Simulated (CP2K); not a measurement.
# CH3FOSn (SMILES F[CH]1[O][SnH2]1): GFN2-xTB

What is the vertical electron affinity of CH3FOSn at GFN2-xTB? 

The calculation is run with CP2K 2026.2.

2 further runs of the same task are left out: 2 set aside as unsound or not needed.

### Step 1. The molecule

CH3FOSn: 7 atoms, total charge 0, spin state singlet. SMILES: `F[CH]1[O][SnH2]1`. The shape comes from a force field and isn't a relaxed structure.

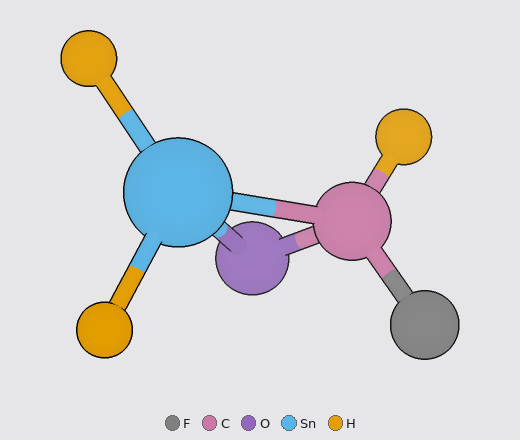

Viewed from a chosen angle; fluorine grey, carbon pink, oxygen purple, tin blue, hydrogen amber.

### Step 2. A single-point energy at GFN2-xTB

The input, gas.inp:

```
&global
  project gas
  run_type ENERGY
  print_level MEDIUM
&end
&force_eval
  method QS
  &dft
    # Quickstep
    &qs
      method XTB
      eps_default 1.0E-10
      &xtb
        gfn_type TBLITE
        &tblite
          method GFN2
        &end
        check_atomic_charges F
      &end
    &end
    &poisson
      periodic NONE
      poisson_solver ANALYTIC
    &end
    &scf
      scf_guess ATOMIC
      eps_scf 1.0E-06
      max_scf 150
      added_mos 4
      &diagonalization
        algorithm STANDARD
      &end
      &mixing
        method DIRECT_P_MIXING
        alpha 0.4
      &end
    &end
    # extra output
    &print
      &moments
        periodic F
        reference COM
        max_moment 1
      &end
      &mo ON
        energies T
        occupation_numbers T
        ndigits 6
        &each
          qs_scf 0
        &end
        add_last NUMERIC
      &end
      &hirshfeld OFF
      &end
    &end
  &end
  # atoms, cell and kinds
  &subsys
    # vacuum box
    &cell
      abc 16.2 14.5 15.9
      periodic NONE
    &end
    &coord
      F      0.329200    -0.802600     1.901100
      C      0.747400    -0.369100     0.649900
      O      0.227200    -1.158700    -0.348500
      Sn    -0.599600     0.659600    -0.540200
      H      1.835600    -0.160800     0.516400
      H     -2.369000     0.417300    -0.177400
      H     -0.109600     1.346200    -2.047000
    &end
    &topology
      &center_coordinates
      &end
    &end
  &end
&end
```

The run is started by

```sh
OMP_NUM_THREADS=1 cp2k.psmp gas.inp > gas.out
```

What it wrote:

```text
CP2K| version string:                                       CP2K version 2026.2
[...]
 GLOBAL| Method name                                                        CP2K
[...]
 GLOBAL| Run type                                                         ENERGY
[...]
                             - Atoms:                                          7
[...]
                             - Spherical basis functions:                     24
[...]
 Number of electrons:                                                         24
[...]
  *** SCF run converged in    24 steps ***
[...]
  Fermi energy:                                                -0.34563934921244
[...]
 TB_DIPOLE| Moment [Debye]         -0.55415145       3.67343244      -1.30119680
 TB_DIPOLE| Derivative [a.u.]       0.00000000       0.00000000       0.00000000
[...]
 ENERGY| Total FORCE_EVAL ( QS ) energy [hartree]            -14.477047371286785
[...]
```

It took 0.24 s on 1 thread of Arm Neoverse V2, shared host.

### Step 3. The doublet anion

The input, gas.inp:

```
&GLOBAL
    PROJECT_NAME gas
    RUN_TYPE ENERGY
    PRINT_LEVEL MEDIUM
&END
&FORCE_EVAL
    METHOD QUICKSTEP
    &DFT
        CHARGE -1
        MULTIPLICITY 2
        SPIN_POLARIZED T
        &QS
            METHOD XTB
            EPS_DEFAULT 1.0E-10
            &XTB
                GFN_TYPE TBLITE
                &TBLITE
                    METHOD GFN2
                &END
                CHECK_ATOMIC_CHARGES F
            &END
        &END
        &POISSON
            PERIODIC NONE
            POISSON_SOLVER ANALYTIC
        &END
        &SCF
            SCF_GUESS ATOMIC
            EPS_SCF 1.0E-06
            MAX_SCF 150
            ADDED_MOS 8
            &DIAGONALIZATION
                ALGORITHM STANDARD
            &END
            &MIXING
                METHOD DIRECT_P_MIXING
                ALPHA 0.4
            &END
            &SMEAR ON
                METHOD FERMI_DIRAC
                ELECTRONIC_TEMPERATURE [K] 300
            &END
        &END
        &PRINT
            &MOMENTS
                PERIODIC F
                REFERENCE COM
                MAX_MOMENT 1
            &END
            &MO ON
                ENERGIES T
                OCCUPATION_NUMBERS T
                NDIGITS 6
                &EACH
                    QS_SCF 0
                &END
                ADD_LAST NUMERIC
            &END
            &HIRSHFELD OFF
            &END
        &END
    &END
    &SUBSYS
        &CELL
            ABC [angstrom] 16.2 14.5 15.9
            PERIODIC NONE
        &END
        &COORD
            F      0.329200    -0.802600     1.901100
            C      0.747400    -0.369100     0.649900
            O      0.227200    -1.158700    -0.348500
            Sn    -0.599600     0.659600    -0.540200
            H      1.835600    -0.160800     0.516400
            H     -2.369000     0.417300    -0.177400
            H     -0.109600     1.346200    -2.047000
        &END
        &TOPOLOGY
            &CENTER_COORDINATES
            &END
        &END
    &END
&END
```

The run is started by

```sh
OMP_NUM_THREADS=1 cp2k.psmp -i gas.inp > gas.out 2>&1
```

What it wrote:

```text
CP2K| version string:                                       CP2K version 2026.2
[...]
 GLOBAL| Method name                                                        CP2K
[...]
 GLOBAL| Run type                                                         ENERGY
[...]
                             - Atoms:                                          7
[...]
                             - Spherical basis functions:                     24
[...]
 Number of electrons:                                                         13
[...]
  *** SCF run converged in    17 steps ***
[...]
  Fermi energy:                                                -0.08391559355644
[...]
 TB_DIPOLE| Moment [Debye]         -0.36964701       3.76201214      -0.48600179
 TB_DIPOLE| Derivative [a.u.]       0.00000000       0.00000000       0.00000000
[...]
 ENERGY| Total FORCE_EVAL ( QS ) energy [hartree]            -14.680145314358368
[...]
```

Run time: 0.24 s. Hardware: 1 thread of Arm Neoverse V2, shared host.

### Step 4. Outcome

At GFN2-xTB:

| quantity | value |
| --- | --- |
| singlet CH3FOSn: total energy | -14.47705 Eh |
| singlet CH3FOSn: dipole moment (from atomic charges alone) | 3.94 D |
| singlet CH3FOSn: HOMO energy | -10.93 eV |
| singlet CH3FOSn: LUMO energy | -8.51 eV |
| singlet CH3FOSn: HOMO–LUMO gap | 2.42 eV |
| doublet anion: total energy | -14.68015 Eh |
| doublet anion: HOMO energy (highest over α and β) | -2.58 eV |
| doublet anion: LUMO energy (lowest over α and β) | -1.99 eV |
| vertical electron affinity (to the doublet anion) | 5.527 eV |

At fixed nuclei the extra electron is bound by 5.53 eV (127 kcal/mol). A minimal valence basis can't be trusted even for the sign of an electron affinity. No empirical shift is applied, and without it xTB methods put this difference several eV too high. The dipole (singlet CH3FOSn) comes from point charges on the atoms alone, without atomic dipoles, so it is partial.
